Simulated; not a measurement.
## Run report: ErTlS2, single-point calculation (part 1 of 3)

ErTlS2 (R-3m, 8 atoms in the cell), computed with DFT PBE+U, scalar-relativistic, plane waves, PAW, Ueff = 1 eV on Er atom 2 f; Ueff = 1 eV on Er atom 6 f.

The structure was built on a prototype by a generator; it need not be a known phase. The run did not end well. It belongs to a series of runs on one base structure; here: random orbitals: harmonics, high filling.

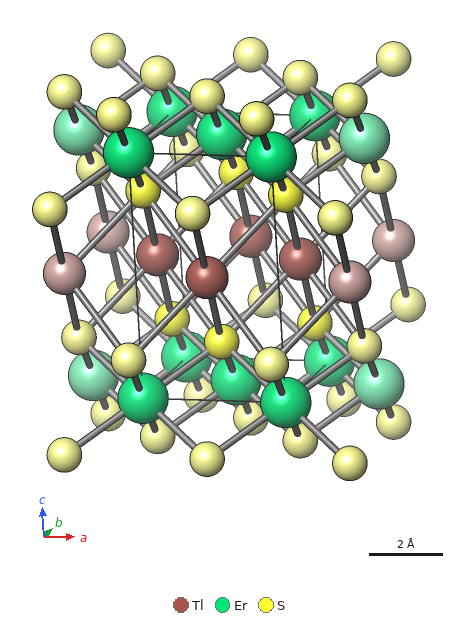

Fig. 1: The structure as given in the input (ball-and-stick view of the reduced cell, seen slightly off an axis; neighbours outside the cell are drawn fainter). An atom can appear more than once, as a periodic image. Near neighbours in the periodic cell (some may lie outside the picture): Tl has 6 S at 3.19 Å; Er has 6 S at 2.74 Å; S has 3 Er at 2.74 Å and 3 Tl at 3.19 Å.

### Input
```yaml
crystal:
  lattice:
    - [2.00677774, 1.15861367, 7.28536899]
    - [-2.00677774, -1.15861367, 14.57073798]
    - [0.0, -4.63445468, 14.57073798]
  atoms:
    - { symbol: Tl, position: [0.5, 0.5, 0.0] }
    - { symbol: Er, position: [0.0, 0.0, 0.0], spin: 3.0 }
    - { symbol: S, position: [0.2667, 0.2667, 0.0] }
    - { symbol: S, position: [0.7333, 0.7333, 0.0] }
    - { symbol: Tl, position: [0.5, 0.5, 0.5] }
    - { symbol: Er, position: [0.0, 0.0, 0.5], spin: -3.0 }
    - { symbol: S, position: [0.2667, 0.2667, 0.5] }
    - { symbol: S, position: [0.7333, 0.7333, 0.5] }
basis:
  ecutwfc: 420
  ecutrho_ratio: 4
kpoints:
  mp_grid: { grid: [6, 6, 6] }
hamiltonian:
  xc: pbe
  hubbard:
    sites:
      - { site: 1, l: f, u_eff: 1.0, starting_ns: [{ spin: up, occupation_matrix: s1up }, { spin: down, occupation_matrix: s1down }] }
      - { site: 5, l: f, u_eff: 1.0, starting_ns: [{ spin: up, occupation_matrix: s5up }, { spin: down, occupation_matrix: s5down }] }
    double_counting: amf
    occupation_matrices:
      s1up:
        matrix:
          - [0.97, 0.0, 0.0, 0.0, 0.0, 0.0, 0.0]
          - [0.0, 0.97, 0.0, 0.0, 0.0, 0.0, 0.0]
          - [0.0, 0.0, 0.97, 0.0, 0.0, 0.0, 0.0]
          - [0.0, 0.0, 0.0, 0.97, 0.0, 0.0, 0.0]
          - [0.0, 0.0, 0.0, 0.0, 0.97, 0.0, 0.0]
          - [0.0, 0.0, 0.0, 0.0, 0.0, 0.97, 0.0]
          - [0.0, 0.0, 0.0, 0.0, 0.0, 0.0, 0.97]
      s1down:
        matrix:
          - [0.97, 0.0, 0.0, 0.0, 0.0, 0.0, 0.0]
          - [0.0, 0.97, 0.0, 0.0, 0.0, 0.0, 0.0]
          - [0.0, 0.0, 0.02, 0.0, 0.0, 0.0, 0.0]
          - [0.0, 0.0, 0.0, 0.97, 0.0, 0.0, 0.0]
          - [0.0, 0.0, 0.0, 0.0, 0.02, 0.0, 0.0]
          - [0.0, 0.0, 0.0, 0.0, 0.0, 0.02, 0.0]
          - [0.0, 0.0, 0.0, 0.0, 0.0, 0.0, 0.97]
      s5up:
        matrix:
          - [0.97, 0.0, 0.0, 0.0, 0.0, 0.0, 0.0]
          - [0.0, 0.97, 0.0, 0.0, 0.0, 0.0, 0.0]
          - [0.0, 0.0, 0.02, 0.0, 0.0, 0.0, 0.0]
          - [0.0, 0.0, 0.0, 0.97, 0.0, 0.0, 0.0]
          - [0.0, 0.0, 0.0, 0.0, 0.02, 0.0, 0.0]
          - [0.0, 0.0, 0.0, 0.0, 0.0, 0.02, 0.0]
          - [0.0, 0.0, 0.0, 0.0, 0.0, 0.0, 0.97]
      s5down:
        matrix:
          - [0.97, 0.0, 0.0, 0.0, 0.0, 0.0, 0.0]
          - [0.0, 0.97, 0.0, 0.0, 0.0, 0.0, 0.0]
          - [0.0, 0.0, 0.97, 0.0, 0.0, 0.0, 0.0]
          - [0.0, 0.0, 0.0, 0.97, 0.0, 0.0, 0.0]
          - [0.0, 0.0, 0.0, 0.0, 0.97, 0.0, 0.0]
          - [0.0, 0.0, 0.0, 0.0, 0.0, 0.97, 0.0]
          - [0.0, 0.0, 0.0, 0.0, 0.0, 0.0, 0.97]
    ns_hold: until_converged
scf:
  occupations: { method: gaussian, width: 0.05 }
  lower_state_search: "off"
  max_iter: 150
output:
  forces: true
  stress: true
  eigenvalues: true
  populations: true
  hubbard: { sites: [{ site: 1, l: f }, { site: 5, l: f }] }
magnetization:
  spin_polarized: true
```

Command:
```bash
dft run input.yaml --threads 8 --pin off --max-ram 12288MiB --backend cpu --events-out ev --progress --plain --runs-dir out
```

### Output
```
Warning: crystal.symmetry: narrowed to the stabiliser of the occupation matrices — unitary ops 4 → 2, anti-unitary 4 → 2; lowered by the specified shells (site 1, l: f), (site 5, l: f); largest admitted image defect 4.4e-16, smallest excluded 7.1e-1 — at a splitting's scale: the group the occupation matrices' own texture admits
Tl: projections on atomic orbitals take those of the free atom [Xe 4f14] 5d10 6s2 6p1, of charge +0.00 (hamiltonian.pseudopotentials.projection_atoms); the dataset's partial waves leave at most 3.0e-5 of an orbital's norm unspanned inside its sphere
Er: projections on atomic orbitals take those of the free atom [Kr 4d10] 4f12 5s2 5p6 5d0 6s2, of charge +0.00 (hamiltonian.pseudopotentials.projection_atoms); the dataset's partial waves leave at most 1.3e-4 of an orbital's norm unspanned inside its sphere
S: projections on atomic orbitals take those of the free atom [Ne] 3s2 3p4, of charge +0.00 (hamiltonian.pseudopotentials.projection_atoms); the dataset's partial waves leave at most 1.6e-7 of an orbital's norm unspanned inside its sphere
Engine: dft, aarch64-unknown-linux-gnu
Pseudopotentials: kind: paw
Pseudopotential: Tl, paw, valence charge 13, recommended cutoff 420 eV (normal), Tl.paw
Pseudopotential: Er, paw, valence charge 22, recommended cutoff 420 eV (normal), Er.paw
Pseudopotential: S, paw, valence charge 6, recommended cutoff 420 eV (normal), S.paw
Functional definition: PBE
  parameter kappa = 0.804
  parameter beta = 0.06672455060314922
  exchange = pbe_x(kappa = kappa, mu = beta*pi^2/3)
  correlation = pbe_c(beta = beta)
Crystal: 8 atoms, lattice volume = 203.269 Å³
Basis set: ecut = 420 eV, 4001 PW (Γ), exchange–correlation on 108×200×216 points (8 copies of the dense FFT grid, shifted against one another)
Bands: 60, of which v1, the nominal top of the filled ones, is band 47 counted from 1 (46 counted from 0)
Symmetry: 2 space group operations
k-points: 112 of 216
Non-local potential: Tl, projectors of the file, l = 0: 2, l = 1: 2, l = 2: 2, l = 3: 1
Non-local potential: Er, projectors of the file, l = 0: 3, l = 1: 2, l = 2: 2, l = 3: 3
Non-local potential: S, projectors of the file, l = 0: 2, l = 1: 2, l = 2: 2
PAW form: soft (Blöchl's): semilocal exchange-correlation on the pseudo side does not see the compensation charge
PAW one-centre angular grid: Tl, 590 points (default); XC on 64 Gauss nodes
PAW one-centre angular grid: Er, 590 points (default); XC on 64 Gauss nodes
PAW one-centre angular grid: S, 110 points (default); XC on 64 Gauss nodes
Initial density: superposition of atomic densities (chi_scale 0.1, normalization cell, long waves kept (reshape's long-wave potential 0.03 eV rms))
Starting moments: Σ|m| = 6 μB on 2 of 8 sites
Initial wavefunctions: pseudopotential atomic-orbital guess
Functional: x = pbe(κ = 0.804, μ = 0.2195149727645171), c = pbe(β = 0.06672455060314922)
```

The run behind this (8 atoms in its input) was stopped at its time limit after 1.9 min of wall time on 8 threads of Arm Neoverse V2, with a peak memory of 2.8 GiB. The host was shared with other jobs. The program was a development build.
